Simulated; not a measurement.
## Geometry relaxation of PdC18 (part 3 of 3)

Continued. System: PdC18 (slab, 19 atoms in the cell). Method: DFT PBE, scalar-relativistic, plane waves, PAW, no spin polarisation; cutoff 420 eV, 2×2×1 k-mesh, Gaussian smearing of 0.02 eV. It belongs to a series of runs on one base structure; here: end point B relaxed.

Geometry of the input (Å; fractional positions):
```
7.3980  0.0000  0.0000
-3.6990  6.4069  0.0000
0.0000  0.0000  12.0000
C  0.0000  0.0000  0.0833
C  0.2222  0.1111  0.0833
C  0.0000  0.3333  0.0833
C  0.2222  0.4444  0.0833
C  0.0000  0.6667  0.0833
C  0.2222  0.7778  0.0833
C  0.3333  0.0000  0.0833
C  0.5556  0.1111  0.0833
C  0.3333  0.3333  0.0833
C  0.5556  0.4444  0.0833
C  0.3333  0.6667  0.0833
C  0.5556  0.7778  0.0833
C  0.6667  0.0000  0.0833
C  0.8889  0.1111  0.0833
C  0.6667  0.3333  0.0833
C  0.8889  0.4444  0.0833
C  0.6667  0.6667  0.0833
C  0.8889  0.7778  0.0833
Pd 0.4815  0.5185  0.2500
```

Trajectory as extended XYZ, continued
```
19
Lattice="7.3980 0.0000 0.0000 -3.6990 6.4069 0.0000 0.0000 0.0000 12.0000" Properties=species:S:1:pos:R:3:forces:R:3 step=6 energy=-11486.76505
C    -0.0225    0.0130    1.0013    0.0908  -0.0524  -0.0029
C     1.2101    0.7209    1.0111   -0.0546  -0.0007  -0.0045
C    -1.2488    2.1495    0.9718    0.0116  -0.0624   0.0024
C    -0.0333    2.8615    0.9906   -0.0111   0.0759  -0.0017
C    -2.4868    4.2783    0.9712    0.0563   0.0043   0.0066
C    -1.2506    4.9933    0.9495   -0.0963   0.0556  -0.0040
C     2.4495    0.0145    0.9712    0.0244  -0.0509   0.0066
C     3.6757    0.7206    0.9690   -0.0322   0.0657   0.0063
C     1.2035    2.1367    1.0555    0.0500  -0.0121   0.0103
C     2.4574    2.8525    1.0615   -0.0728   0.0420   0.0237
C    -0.0283    4.2876    0.9554    0.0984  -0.0568  -0.0157
C     1.2042    5.0050    0.9906   -0.0713  -0.0283  -0.0017
C     4.9120    0.0067    0.9718    0.0598   0.0212   0.0024
C     6.1495    0.7208    0.9844   -0.0968   0.0559   0.0030
C     3.6908    2.1404    0.9955    0.0807  -0.0466  -0.0271
C     4.9128    2.8633    0.9690   -0.0730  -0.0050   0.0063
C     2.4503    4.2963    1.0555    0.0355  -0.0372   0.0103
C     3.6798    4.9984    1.0111   -0.0266   0.0476  -0.0045
Pd    2.0098    3.1109    3.1141    0.0272  -0.0157  -0.0156
19
Lattice="7.3980 0.0000 0.0000 -3.6990 6.4069 0.0000 0.0000 0.0000 12.0000" Properties=species:S:1:pos:R:3:forces:R:3 step=7 energy=-11486.77323
C    -0.0250    0.0144    1.0015    0.3444  -0.1988  -0.0299
C     1.2043    0.7226    1.0117   -0.1854  -0.0907  -0.0176
C    -1.2538    2.1514    0.9722   -0.0095  -0.2231   0.0167
C    -0.0373    2.8661    0.9904    0.0095   0.1992  -0.0323
C    -2.4904    4.2820    0.9703    0.1934   0.0870   0.0133
C    -1.2568    4.9968    0.9470   -0.3875   0.2237   0.0117
C     2.4445    0.0158    0.9703    0.0213  -0.2110   0.0133
C     3.6713    0.7247    0.9665   -0.0092   0.1593  -0.0144
C     1.1986    2.1397    1.0597    0.1579   0.0866   0.0554
C     2.4507    2.8563    1.0653   -0.2628   0.1517   0.0003
C    -0.0299    4.2885    0.9501    0.3490  -0.2015  -0.0234
C     1.1982    5.0061    0.9904   -0.1677  -0.1078  -0.0323
C     4.9080    0.0101    0.9722    0.1885   0.1198   0.0167
C     6.1426    0.7248    0.9861   -0.3635   0.2099   0.0129
C     3.6884    2.1418    0.9906    0.2866  -0.1655  -0.0758
C     4.9070    2.8651    0.9665   -0.1425  -0.0717  -0.0144
C     2.4452    4.2990    1.0597    0.0039  -0.1800   0.0554
C     3.6753    5.0026    1.0117   -0.0141   0.2059  -0.0176
Pd    2.0942    3.0622    3.1179   -0.0118   0.0068   0.0616
19
Lattice="7.3980 0.0000 0.0000 -3.6990 6.4069 0.0000 0.0000 0.0000 12.0000" Properties=species:S:1:pos:R:3:forces:R:3 step=8 energy=-11486.78129
C    -0.0257    0.0148    0.9995    0.0462  -0.0267  -0.0007
C     1.1967    0.7233    1.0121   -0.0068  -0.0072  -0.0231
C    -1.2597    2.1522    0.9727   -0.0143  -0.0888  -0.0055
C    -0.0410    2.8720    0.9893    0.0011  -0.0018  -0.0262
C    -2.4932    4.2876    0.9698    0.0428  -0.0045  -0.0007
C    -1.2658    5.0020    0.9459   -0.1487   0.0858  -0.0109
C     2.4382    0.0153    0.9698    0.0254  -0.0348  -0.0007
C     3.6674    0.7296    0.9612   -0.0313  -0.0291  -0.0145
C     1.1932    2.1443    1.0671    0.0945   0.0338   0.0218
C     2.4409    2.8620    1.0729   -0.0185   0.0107  -0.1375
C    -0.0295    4.2883    0.9433    0.0679  -0.0392   0.0472
C     1.1913    5.0063    0.9893    0.0021   0.0000  -0.0262
C     4.9043    0.0148    0.9727    0.0697   0.0568  -0.0055
C     6.1327    0.7305    0.9889   -0.1069   0.0617   0.0109
C     3.6874    2.1423    0.9835    0.0139  -0.0080  -0.0046
C     4.9009    2.8660    0.9612    0.0095   0.0416  -0.0145
C     2.4386    4.3013    1.0671    0.0180  -0.0987   0.0218
C     3.6709    5.0089    1.0121    0.0028   0.0095  -0.0231
Pd    2.1873    3.0084    3.1216   -0.0683   0.0394   0.1895
19
Lattice="7.3980 0.0000 0.0000 -3.6990 6.4069 0.0000 0.0000 0.0000 12.0000" Properties=species:S:1:pos:R:3:forces:R:3 step=9 energy=-11486.78616
C    -0.0230    0.0133    0.9969    0.0428  -0.0247   0.0024
C     1.1999    0.7218    1.0092   -0.0217  -0.0015  -0.0025
C    -1.2569    2.1499    0.9714    0.0147  -0.0485   0.0005
C    -0.0379    2.8693    0.9894   -0.0146   0.0646  -0.0112
C    -2.4900    4.2863    0.9689    0.0072  -0.0278  -0.0009
C    -1.2644    5.0012    0.9465   -0.0486   0.0281  -0.0046
C     2.4410    0.0133    0.9689    0.0276   0.0077  -0.0009
C     3.6703    0.7270    0.9604   -0.0461   0.0496   0.0052
C     1.1977    2.1429    1.0670    0.0441   0.0015   0.0203
C     2.4441    2.8602    1.0725    0.0007  -0.0004  -0.0170
C    -0.0272    4.2869    0.9481    0.0719  -0.0415  -0.0149
C     1.1952    5.0051    0.9894   -0.0632  -0.0196  -0.0112
C     4.9077    0.0136    0.9714    0.0494   0.0116   0.0005
C     6.1348    0.7293    0.9880   -0.0533   0.0308  -0.0073
C     3.6898    2.1409    0.9850    0.0619  -0.0358  -0.0322
C     4.9045    2.8648    0.9604   -0.0660   0.0151   0.0052
C     2.4421    4.2982    1.0670    0.0207  -0.0389   0.0203
C     3.6738    5.0068    1.0092   -0.0096   0.0196  -0.0025
Pd    2.1338    3.0393    3.1301   -0.0185   0.0107   0.0500
19
Lattice="7.3980 0.0000 0.0000 -3.6990 6.4069 0.0000 0.0000 0.0000 12.0000" Properties=species:S:1:pos:R:3:forces:R:3 step=10 energy=-11486.77545 accepted=F
C    -0.0163    0.0094    0.9985   -0.4245   0.2451  -0.0019
C     1.1971    0.7227    1.0124    0.4016  -0.0707  -0.0024
C    -1.2515    2.1453    0.9688   -0.2395   0.2769  -0.0115
C    -0.0379    2.8726    0.9875    0.1774  -0.2645   0.0095
C    -2.4871    4.2822    0.9680   -0.2581   0.2160   0.0038
C    -1.2685    5.0036    0.9409    0.3256  -0.1880   0.0071
C     2.4460    0.0128    0.9680   -0.3161   0.1156   0.0038
C     3.6697    0.7283    0.9582    0.2892  -0.2255  -0.0164
C     1.2026    2.1417    1.0748   -0.1833   0.1123  -0.0295
C     2.4478    2.8580    1.0790    0.1286  -0.0742  -0.0163
C    -0.0238    4.2850    0.9405   -0.3084   0.1781   0.0150
C     1.1923    5.0034    0.9875    0.3177  -0.0214   0.0095
C     4.9144    0.0112    0.9688   -0.3596   0.0690  -0.0115
C     6.1331    0.7303    0.9864    0.3628  -0.2095   0.0172
C     3.6974    2.1365    0.9818   -0.3327   0.1921   0.0415
C     4.9032    2.8646    0.9582    0.3399  -0.1377  -0.0164
C     2.4456    4.2945    1.0748   -0.1889   0.1026  -0.0295
C     3.6717    5.0088    1.0124    0.2621  -0.3125  -0.0024
Pd    2.0991    3.0593    3.1334    0.0062  -0.0036   0.0306
19
Lattice="7.3980 0.0000 0.0000 -3.6990 6.4069 0.0000 0.0000 0.0000 12.0000" Properties=species:S:1:pos:R:3:forces:R:3 step=11 energy=-11486.78697
C    -0.0218    0.0126    0.9970    0.0119  -0.0069  -0.0005
C     1.2009    0.7220    1.0101   -0.0231  -0.0122   0.0034
C    -1.2559    2.1491    0.9696    0.0079   0.0007   0.0003
C    -0.0370    2.8699    0.9884    0.0003  -0.0215  -0.0015
C    -2.4898    4.2850    0.9682    0.0243   0.0177   0.0003
C    -1.2645    5.0013    0.9443   -0.0120   0.0069  -0.0016
C     2.4422    0.0137    0.9682   -0.0032  -0.0299   0.0003
C     3.6706    0.7273    0.9591    0.0102  -0.0072  -0.0016
C     1.1999    2.1428    1.0703   -0.0206   0.0070   0.0027
C     2.4461    2.8590    1.0757   -0.0034   0.0020   0.0090
C    -0.0260    4.2862    0.9452   -0.0051   0.0030  -0.0046
C     1.1951    5.0040    0.9884    0.0188   0.0105  -0.0015
C     4.9089    0.0131    0.9696    0.0033  -0.0072   0.0003
C     6.1351    0.7291    0.9866   -0.0030   0.0017  -0.0002
C     3.6916    2.1399    0.9835    0.0051  -0.0029  -0.0071
C     4.9044    2.8643    0.9591    0.0113  -0.0052  -0.0016
C     2.4432    4.2963    1.0703   -0.0163   0.0143   0.0027
C     3.6742    5.0059    1.0101   -0.0010   0.0261   0.0034
Pd    2.1177    3.0486    3.1362   -0.0052   0.0030  -0.0023
```

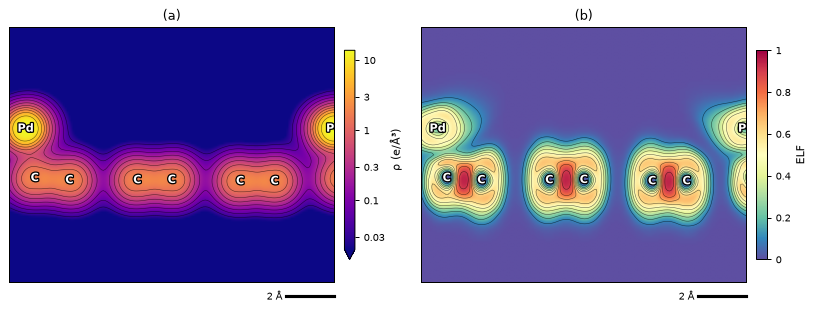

**Figure 1.** (a) valence pseudo-density; (b) electron localisation function on the (110) plane of the calculation cell, a cut from vacuum to vacuum. Atoms in the plane: C and Pd. C–C (1.43 Å): the density is about 2 e/Å³ at the midpoint; the ELF peaks at about 0.95 between the atoms, which marks localised, shared-pair bonding. Pd–C (2.10 Å): ρ at the midpoint is about 0.74 e/Å³; the ELF peaks at about 0.65 in the valence shell of C, 0.7 Å from its nucleus, and drops to about 0.25 between the two atoms. The density dies away to nearly zero in the vacuum. The strong features right at Pd lie inside the PAW spheres (semicore, d or f shells) and say nothing about bonding. In a PAW calculation such maps are meaningful between the atoms, not at the nuclei.

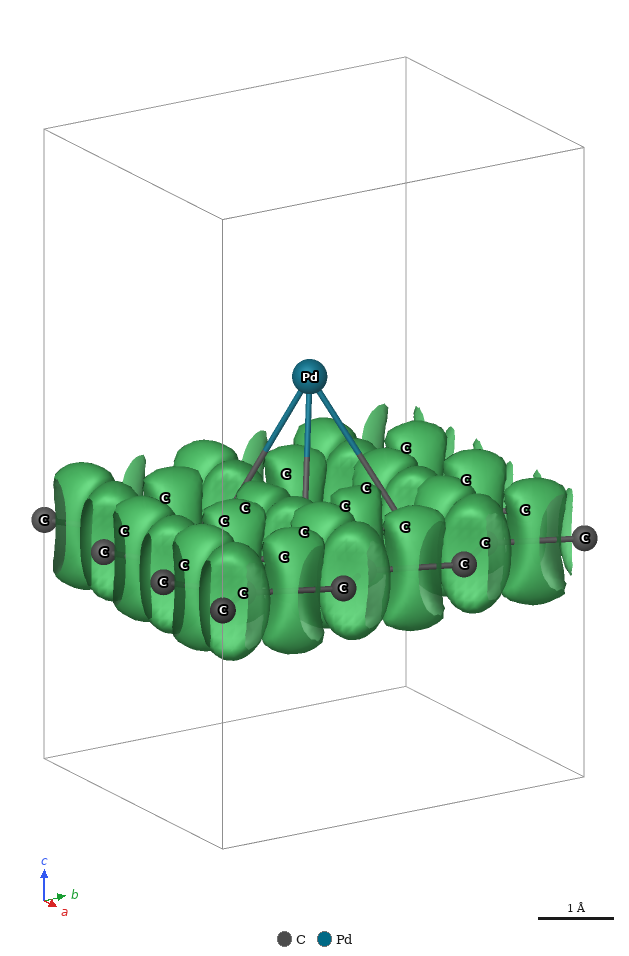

**Figure 2.** Isosurface of the electron localisation function at 0.7 (green), seen slightly off an axis. Core shells and regions of very low density are left out. Sticks mark near contacts. The ELF exceeds this value in 27 regions between bonded C–C atoms (shared pairs), counted in one cell of 19 atoms. Counts are for one cell; the picture repeats the cell along the surface. Profiles from the grid: C–C (1.41 Å): the ELF peaks at about 0.95 between the atoms, which marks a covalent bond. Pd–C (2.10 Å): the ELF peaks at about 0.65 in the valence shell of C, 0.7 Å from its nucleus, and drops to about 0.25 between the two atoms.

Summary

- outcome: converged
- electrons treated: 90
- free energy: −11486.7870 eV
- Fermi energy: −0.020 eV
- gap on the k-point mesh: 0.18 eV
- final volume: 568.78 Å³
- largest force (length of the vector) at the end: 0.030 eV/Å
- hardware: 1 thread of Arm Neoverse V1, 24 GiB of memory available, shared host
- wall time: 79 s
- peak memory: 0.68 GiB

Notes

The program warns: the exchange-correlation potential is rough where the density is thin. The k-point mesh may be coarse for a cell of this size, so the results may not be converged.
